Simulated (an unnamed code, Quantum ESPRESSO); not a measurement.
## HfO2 (Fm-3m): from the cell to the phonon bands

Aim: the phonon dispersion of HfO2 (Fm-3m), checked by a second program.

Main program and level: Quantum ESPRESSO 7.5; DFT LDA, scalar-relativistic, plane waves, JTH PAW pseudopotentials.

### 1. The starting structure

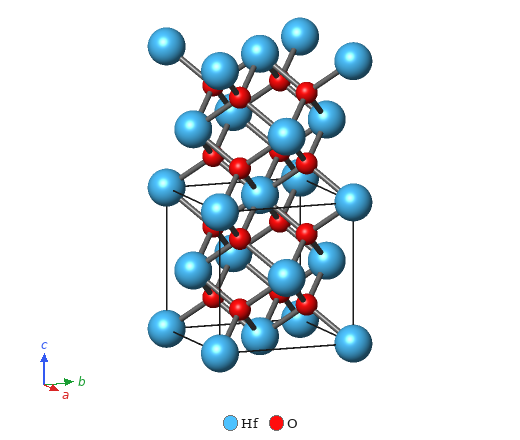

Start, viewed slightly off an axis; hafnium blue, oxygen red. 1×1×2 cells are drawn. This picture shows the conventional cell, with its axes. Some periodic images of atoms are drawn too.

### 2. A first look

A cheap run with smearing and empty bands tells whether the crystal has a gap, which decides between fixed occupations and smearing later on.

Contents of probe.in:

```
 &control
    calculation='scf',
    prefix='x',
    outdir='./tmp',
    pseudo_dir='./pseudo',
    tprnfor=.true.,
    tstress=.true.,
    verbosity='high',
 /
 &system
    ibrav=2,
    celldm(1)=9.66594913,
    nat=3,
    ntyp=2,
    ecutwfc=50.0,
    ecutrho=250.0,
    occupations='smearing',
    smearing='gaussian',
    degauss=0.01,
 /
 &electrons
    conv_thr=1.0d-07,
    mixing_beta=0.7,
    electron_maxstep=100,
 /
ATOMIC_SPECIES
 Hf    178.4900  Hf.upf
 O      15.9990  O.upf
ATOMIC_POSITIONS crystal
 Hf     0.000000000   0.000000000   0.000000000
 O      0.750000000   0.750000000   0.750000000
 O      0.250000000   0.250000000   0.250000000
K_POINTS automatic
 6 6 6 0 0 0
```

The run is started by

```bash
OMP_NUM_THREADS=1 mpirun -n 4 pw.x -nk 4 -in probe.in > probe.out
```

Log:

```text
[banners, grids, parts of the stress and lines that vanish by symmetry left out]
Program PWSCF v.7.5
     file Hf.upf: wavefunction(s)  5S 5P 6P 5D 0D renormalized
     file O.upf: wavefunction(s)  0S 2P 0P renormalized
[...]
kinetic-energy cutoff     =      50.0000  Ry
     charge density cutoff     =     250.0000  Ry
     scf convergence threshold =      1.0E-07
[...]
Exchange-correlation= SLA PW NOGX NOGC
                           (   1   4   0   0   0   0   0)
[...]
48 Sym. Ops., with inversion, found
[...]
(     0          1          0      )
                  (     0          0          1      )
[...]
(  0.0000000  1.0000000  0.0000000 )
                  (  0.0000000  0.0000000  1.0000000 )
[...]
(     1          0         -1      )
                  (     0          0         -1      )
[...]
(     0          1         -1      )
                  (     0          1          0      )
[...]
( -1.0000000  0.0000000  0.0000000 )
                  (  0.0000000  1.0000000  0.0000000 )
[...]
number of k points=    16  Gaussian smearing, width (Ry)=  0.0100
[...]
End of self-consistent calculation
[...]
the Fermi energy is    14.0288 ev
!    total energy              =    -760.19003985 Ry
[...]
convergence has been achieved in   8 iterations
[...]
atom    1 type  1   force =     0.00000000    0.00000000    0.00000000
     atom    2 type  2   force =     0.00000000    0.00000000   -0.00000000
     atom    3 type  2   force =     0.00000000    0.00000000    0.00000000
[...]
Total force =     0.000000     Total SCF correction =     0.000000
[...]
total   stress  (Ry/bohr**3)                   (kbar)     P=     -199.74
[...]
XML data file, charge density, pseudopotentials, collected wavefunctions

   JOB DONE.
```

The job ended after 2.5 s (4 MPI ranks of Arm Neoverse V2, shared host; 8.5 s of CPU time).

Numbers from this step:

```yaml
volume_per_atom: 11.15 Å³
pressure: -19.97 GPa
gap_on_the_k_mesh: 3.523 eV
```

A gap of 3.5 eV opens on this mesh, so the crystal is taken as an insulator; the start stands at -20 GPa.

### 3. Relaxation

The relaxation runs at a cutoff a fifth above that of the response, since stress converges more slowly with the basis than frequencies do. Forces and stress are brought to rest with tight thresholds.

Contents of relax.in:

```
 &control
    calculation='vc-relax',
    prefix='x',
    outdir='./tmp',
    pseudo_dir='./pseudo',
    tprnfor=.true.,
    tstress=.true.,
    forc_conv_thr=2.0d-05,
    etot_conv_thr=1.0d-07,
    nstep=40,
 /
 &system
    ibrav=2,
    celldm(1)=9.66594913,
    nat=3,
    ntyp=2,
    ecutwfc=60,
    ecutrho=300.0,
    occupations='fixed',
    nbnd=14,
 /
 &electrons
    conv_thr=1.0d-11,
    mixing_beta=0.7,
    electron_maxstep=100,
 /
 &ions
 /
 &cell
    press_conv_thr=0.2,
 /
ATOMIC_SPECIES
 Hf    178.4900  Hf.upf
 O      15.9990  O.upf
ATOMIC_POSITIONS crystal
 Hf     0.000000000   0.000000000   0.000000000
 O      0.750000000   0.750000000   0.750000000
 O      0.250000000   0.250000000   0.250000000
K_POINTS automatic
 6 6 6 0 0 0
```

The run is started by

```bash
OMP_NUM_THREADS=1 mpirun -n 4 pw.x -nk 4 -in relax.in > relax.out
```

Log:

```text
[banners, grids, parts of the stress and lines that vanish by symmetry left out]
[banner, memory and clock lines left out]
Program PWSCF v.7.5

[...]
kinetic-energy cutoff     =      60.0000  Ry
     charge density cutoff     =     300.0000  Ry
     scf convergence threshold =      1.0E-11
[...]
energy convergence thresh.=      1.0E-07
     force convergence thresh. =      2.0E-05
     press convergence thresh. =      2.0E-01
     Exchange-correlation= SLA PW NOGX NOGC
                           (   1   4   0   0   0   0   0)
[...]
48 Sym. Ops., with inversion, found
[...]
number of k points=    16
[...]
End of self-consistent calculation
[...]
highest occupied, lowest unoccupied level (ev):    11.8639   15.3856
!    total energy              =    -760.19261490 Ry
[...]
convergence has been achieved in  23 iterations
[...]
atom    1 type  1   force =    -0.00000000   -0.00000000   -0.00000000
     atom    2 type  2   force =    -0.00000000   -0.00000000    0.00000000
     atom    3 type  2   force =     0.00000000    0.00000000    0.00000000
     Total force =     0.000000     Total SCF correction =     0.000000
[...]
total   stress  (Ry/bohr**3)                   (kbar)     P=     -199.13
[...]
number of bfgs steps    =   0
[...]
CELL_PARAMETERS (alat=  9.66594913)
[...]
ATOMIC_POSITIONS (crystal)
Hf               0.0000000000       -0.0000000000        0.0000000000
O                0.7500000000        0.7500000000        0.7500000000
O                0.2500000000        0.2500000000        0.2500000000
[...]
New effective cutoffs (rho, wfc):  320.48   64.23
[...]
End of self-consistent calculation
[...]
highest occupied, lowest unoccupied level (ev):    13.6659   17.4514
!    total energy              =    -760.20431139 Ry
[...]
convergence has been achieved in  12 iterations
[...]
atom    1 type  1   force =     0.00000000    0.00000000    0.00000000
     atom    2 type  2   force =     0.00000000   -0.00000000    0.00000000
     atom    3 type  2   force =     0.00000000    0.00000000   -0.00000000
     Total force =     0.000000     Total SCF correction =     0.000000
[...]
total   stress  (Ry/bohr**3)                   (kbar)     P=       68.65
[...]
number of bfgs steps    =   1
[...]
CELL_PARAMETERS (alat=  9.66594913)
[...]
ATOMIC_POSITIONS (crystal)
Hf               0.0000000000        0.0000000000       -0.0000000000
[...]
New effective cutoffs (rho, wfc):  315.09   63.15
[...]
End of self-consistent calculation
[...]
highest occupied, lowest unoccupied level (ev):    13.2054   16.9262
!    total energy              =    -760.20534613 Ry
[...]
convergence has been achieved in  13 iterations
[...]
atom    1 type  1   force =     0.00000000    0.00000000   -0.00000000
     atom    2 type  2   force =     0.00000000    0.00000000   -0.00000000
     atom    3 type  2   force =     0.00000000   -0.00000000    0.00000000
     Total force =     0.000000     Total SCF correction =     0.000000
[...]
total   stress  (Ry/bohr**3)                   (kbar)     P=       -8.99
[...]
number of bfgs steps    =   2
[...]
CELL_PARAMETERS (alat=  9.66594913)
[...]
ATOMIC_POSITIONS (crystal)
[...]
New effective cutoffs (rho, wfc):  315.71   63.27
[...]
End of self-consistent calculation
[...]
highest occupied, lowest unoccupied level (ev):    13.2588   16.9872
!    total energy              =    -760.20536590 Ry
[...]
convergence has been achieved in  11 iterations
[...]
atom    1 type  1   force =    -0.00000000   -0.00000000    0.00000000
     atom    2 type  2   force =    -0.00000000   -0.00000000   -0.00000000
     atom    3 type  2   force =     0.00000000    0.00000000   -0.00000000
     Total force =     0.000000     Total SCF correction =     0.000000
[...]
total   stress  (Ry/bohr**3)                   (kbar)     P=       -0.32
[...]
number of bfgs steps    =   3
[...]
CELL_PARAMETERS (alat=  9.66594913)
[...]
ATOMIC_POSITIONS (crystal)
[...]
New effective cutoffs (rho, wfc):  315.74   63.28
[...]
End of self-consistent calculation
[...]
highest occupied, lowest unoccupied level (ev):    13.2607   16.9894
!    total energy              =    -760.20536592 Ry
[...]
convergence has been achieved in   8 iterations
[...]
atom    1 type  1   force =    -0.00000000   -0.00000000    0.00000000
     atom    2 type  2   force =     0.00000000   -0.00000000    0.00000000
     atom    3 type  2   force =    -0.00000000    0.00000000   -0.00000000
     Total force =     0.000000     Total SCF correction =     0.000000
[...]
total   stress  (Ry/bohr**3)                   (kbar)     P=        0.00
[...]
bfgs converged in   5 scf cycles and   4 bfgs steps
[...]
End of BFGS Geometry Optimization
     Final enthalpy           =    -760.2053659234 Ry
     File ./tmp/x.bfgs deleted, as requested
[...]
CELL_PARAMETERS (alat=  9.66594913)
[...]
ATOMIC_POSITIONS (crystal)
[...]
O                0.7500000000        0.7500000000        0.7500000000
O                0.2500000000        0.2500000000        0.2500000000
[...]
Final scf calculation at the relaxed structure.
[...]
kinetic-energy cutoff     =      60.0000  Ry
     charge density cutoff     =     300.0000  Ry
     scf convergence threshold =      1.0E-13
[...]
press convergence thresh. =      2.0E-01
     Exchange-correlation= SLA PW NOGX NOGC
                           (   1   4   0   0   0   0   0)
[...]
48 Sym. Ops., with inversion, found
[...]
number of k points=    16
[...]
End of self-consistent calculation
[...]
highest occupied, lowest unoccupied level (ev):    13.2604   16.9895
!    total energy              =    -760.20471163 Ry
[...]
convergence has been achieved in  23 iterations
[...]
atom    1 type  1   force =     0.00000000    0.00000000   -0.00000000
     atom    2 type  2   force =    -0.00000000    0.00000000   -0.00000000
     atom    3 type  2   force =     0.00000000    0.00000000   -0.00000000
     Total force =     0.000000     Total SCF correction =     0.000000
[...]
total   stress  (Ry/bohr**3)                   (kbar)     P=       -1.13
[...]
XML data file, charge density, pseudopotentials, collected wavefunctions
```

The job ended after 20 s (4 MPI ranks; 80 s of CPU time).

Relaxation path:

| step | energy less that of the first step (eV) | largest force (eV/Å) | pressure (GPa) | volume (Å³) |
| --- | --- | --- | --- | --- |
| 1 | 0.0000 | 0.0000 | -19.91 | 33.46 |
| 2 | -0.1591 | 0.0000 | 6.87 | 30.17 |
| 3 | -0.1732 | 0.0000 | -0.90 | 30.95 |
| 4 | -0.1735 | 0.0000 | -0.03 | 30.86 |
| 5 | -0.1735 | 0.0000 | 0.00 | 30.86 |
| 6 | -0.1646 | 0.0000 | -0.11 | 30.86 |

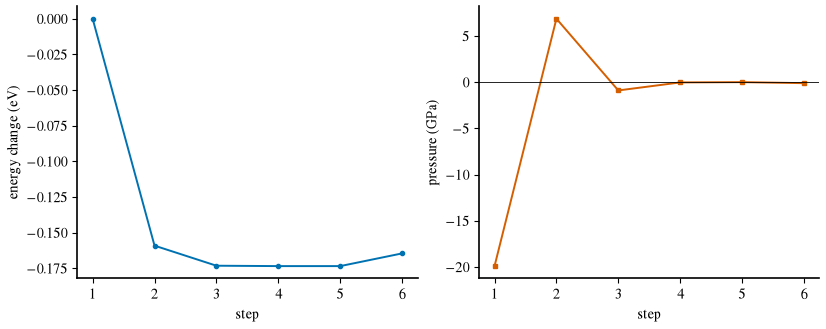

Energy and pressure along the relaxation.

| conventional cell, symmetrised | before | after | change |
| --- | --- | --- | --- |
| a (Å) | 5.115 | 4.979 | -2.7 % |
| b (Å) | 5.115 | 4.979 | -2.7 % |
| c (Å) | 5.115 | 4.979 | -2.7 % |
| volume (Å³/atom) | 11.15 | 10.29 | -7.8 % |

The relaxed structure:

```
Hf O
1.0
    -2.48945    0.00000    2.48945
     0.00000    2.48945    2.48945
    -2.48945    2.48945    0.00000
Hf O
1 2
Direct
  0.00000 0.00000 0.00000
  0.75000 0.75000 0.75000
  0.25000 0.25000 0.25000
```

The last row of the table of steps is pw.x's closing run on a basis chosen anew for the final cell, so its energy can jump.

Read from the output:

```yaml
volume_per_atom: 10.29 Å³
pressure: -0.1130 GPa
gap_on_the_k_mesh: 3.729 eV
```

The volume changes by -7.8 % from the cell with which this run began.

### 4. Relaxation

A variable-cell run keeps the plane waves of its start, so its end shows a stress on a fresh basis; a second run from that cell removes it.

Edit relax.in of step 3 so:

```diff
@@ -13,3 +13,3 @@
     ibrav=2,
-    celldm(1)=9.66594913,
+    celldm(1)=9.4087707,
     nat=3,
```

Log:

```text
[banners, grids, parts of the stress and lines that vanish by symmetry left out]
[banner, memory and clock lines left out]
Program PWSCF v.7.5

[...]
kinetic-energy cutoff     =      60.0000  Ry
     charge density cutoff     =     300.0000  Ry
     scf convergence threshold =      1.0E-11
[...]
energy convergence thresh.=      1.0E-07
     force convergence thresh. =      2.0E-05
     press convergence thresh. =      2.0E-01
     Exchange-correlation= SLA PW NOGX NOGC
                           (   1   4   0   0   0   0   0)
[...]
48 Sym. Ops., with inversion, found
[...]
number of k points=    16
[...]
End of self-consistent calculation
[...]
highest occupied, lowest unoccupied level (ev):    13.2604   16.9895
!    total energy              =    -760.20471163 Ry
[...]
convergence has been achieved in  20 iterations
[...]
atom    1 type  1   force =     0.00000000   -0.00000000    0.00000000
     atom    2 type  2   force =     0.00000000   -0.00000000    0.00000000
     atom    3 type  2   force =    -0.00000000    0.00000000    0.00000000
     Total force =     0.000000     Total SCF correction =     0.000000
[...]
total   stress  (Ry/bohr**3)                   (kbar)     P=       -1.14
[...]
number of bfgs steps    =   0
[...]
CELL_PARAMETERS (alat=  9.40877070)
[...]
ATOMIC_POSITIONS (crystal)
Hf               0.0000000000        0.0000000000       -0.0000000000
O                0.7500000000        0.7500000000        0.7500000000
O                0.2500000000        0.2500000000        0.2500000000
[...]
New effective cutoffs (rho, wfc):  299.80   60.02
[...]
End of self-consistent calculation
[...]
highest occupied, lowest unoccupied level (ev):    13.2708   17.0014
!    total energy              =    -760.20471187 Ry
[...]
convergence has been achieved in   8 iterations
[...]
atom    1 type  1   force =    -0.00000000   -0.00000000   -0.00000000
     atom    2 type  2   force =     0.00000000    0.00000000    0.00000000
     atom    3 type  2   force =     0.00000000   -0.00000000   -0.00000000
     Total force =     0.000000     Total SCF correction =     0.000000
[...]
total   stress  (Ry/bohr**3)                   (kbar)     P=        0.57
[...]
number of bfgs steps    =   1
[...]
CELL_PARAMETERS (alat=  9.40877070)
[...]
ATOMIC_POSITIONS (crystal)
Hf               0.0000000000       -0.0000000000        0.0000000000
[...]
New effective cutoffs (rho, wfc):  299.76   60.01
[...]
End of self-consistent calculation
[...]
highest occupied, lowest unoccupied level (ev):    13.2674   16.9975
!    total energy              =    -760.20471195 Ry
[...]
convergence has been achieved in   8 iterations
[...]
atom    1 type  1   force =     0.00000000    0.00000000    0.00000000
     atom    2 type  2   force =    -0.00000000   -0.00000000    0.00000000
     atom    3 type  2   force =    -0.00000000   -0.00000000   -0.00000000
     Total force =     0.000000     Total SCF correction =     0.000000
[...]
total   stress  (Ry/bohr**3)                   (kbar)     P=        0.00
[...]
bfgs converged in   3 scf cycles and   2 bfgs steps
[...]
End of BFGS Geometry Optimization
     Final enthalpy           =    -760.2047119458 Ry
     File ./tmp/x.bfgs deleted, as requested
[...]
CELL_PARAMETERS (alat=  9.40877070)
[...]
ATOMIC_POSITIONS (crystal)
[...]
O                0.7500000000        0.7500000000        0.7500000000
O                0.2500000000        0.2500000000        0.2500000000
[...]
Final scf calculation at the relaxed structure.
[...]
kinetic-energy cutoff     =      60.0000  Ry
     charge density cutoff     =     300.0000  Ry
     scf convergence threshold =      1.0E-13
[...]
press convergence thresh. =      2.0E-01
     Exchange-correlation= SLA PW NOGX NOGC
                           (   1   4   0   0   0   0   0)
[...]
48 Sym. Ops., with inversion, found
[...]
number of k points=    16
[...]
End of self-consistent calculation
[...]
highest occupied, lowest unoccupied level (ev):    13.2674   16.9975
!    total energy              =    -760.20470717 Ry
[...]
convergence has been achieved in  16 iterations
[...]
atom    1 type  1   force =    -0.00000000   -0.00000000   -0.00000000
     atom    2 type  2   force =     0.00000000   -0.00000000    0.00000000
     atom    3 type  2   force =     0.00000000    0.00000000   -0.00000000
     Total force =     0.000000     Total SCF correction =     0.000000
[...]
total   stress  (Ry/bohr**3)                   (kbar)     P=        0.00
[...]
XML data file, charge density, pseudopotentials, collected wavefunctions
```

It took 13 s on 4 MPI ranks; 50 s of CPU time.

Little changed from the start: no atom moved by 0.005 Å and no cell edge by 0.1 %.

The last row of the table of steps is pw.x's closing run on a basis chosen anew for the final cell, so its energy can jump.

Numbers from this step:

- volume per atom: 10.28 Å³
- pressure: 0 GPa
- gap on the k-mesh: 3.730 eV

### 5. Ground state

Perturbation theory inherits every error of the wavefunctions, so the threshold is set near the limit of the arithmetic. With a gap, occupations are fixed, which also allows the response to an electric field.

Contents of scf.in:

```
 &control
    calculation='scf',
    prefix='x',
    outdir='./tmp',
    pseudo_dir='./pseudo',
    tprnfor=.true.,
    tstress=.true.,
 /
 &system
    ibrav=2,
    celldm(1)=9.40755102,
    nat=3,
    ntyp=2,
    ecutwfc=50.0,
    ecutrho=250.0,
    occupations='fixed',
    nbnd=14,
 /
 &electrons
    conv_thr=1.0d-12,
    mixing_beta=0.7,
    electron_maxstep=100,
 /
ATOMIC_SPECIES
 Hf    178.4900  Hf.upf
 O      15.9990  O.upf
ATOMIC_POSITIONS crystal
 Hf     0.000000000   0.000000000   0.000000000
 O      0.750000000   0.750000000   0.750000000
 O      0.250000000   0.250000000   0.250000000
K_POINTS automatic
 8 8 8 0 0 0
```

The run is started by

```bash
OMP_NUM_THREADS=1 mpirun -n 4 pw.x -nk 4 -in scf.in > scf.out
```

Log:

```text
[banners, grids, parts of the stress and lines that vanish by symmetry left out]
[banner, memory and clock lines left out]
Program PWSCF v.7.5

[...]
kinetic-energy cutoff     =      50.0000  Ry
     charge density cutoff     =     250.0000  Ry
     scf convergence threshold =      1.0E-12
[...]
Exchange-correlation= SLA PW NOGX NOGC
                           (   1   4   0   0   0   0   0)
[...]
48 Sym. Ops., with inversion, found
[...]
number of k points=    29
[...]
End of self-consistent calculation
[...]
highest occupied, lowest unoccupied level (ev):    13.2690   16.9984
!    total energy              =    -760.20207545 Ry
[...]
convergence has been achieved in  19 iterations
[...]
atom    1 type  1   force =    -0.00000000   -0.00000000   -0.00000000
     atom    2 type  2   force =     0.00000000    0.00000000    0.00000000
     atom    3 type  2   force =     0.00000000    0.00000000    0.00000000
     Total force =     0.000000     Total SCF correction =     0.000000
[...]
total   stress  (Ry/bohr**3)                   (kbar)     P=        0.30
[...]
XML data file, charge density, pseudopotentials, collected wavefunctions
```

Wall time 5.5 s (4 MPI ranks).

Numbers from this step:

* pressure: 0.03 GPa
* gap on the k-mesh: 3.729 eV

The cell stands at 0.03 GPa, close enough for phonons.

(Part 1 of 4 ends here.)

[Host names and launcher messages were left out of these logs when they were recorded.]

[Logs are printed without paths, hosts, clocks, repeated set-up lines and the standing remarks that a program may print on its own settings, such as how far it seeks lower states.]

[Hosts, paths, dates, database ids (printed as entryN), source tags and the programs' standing remarks are cut or masked in the printed files.]
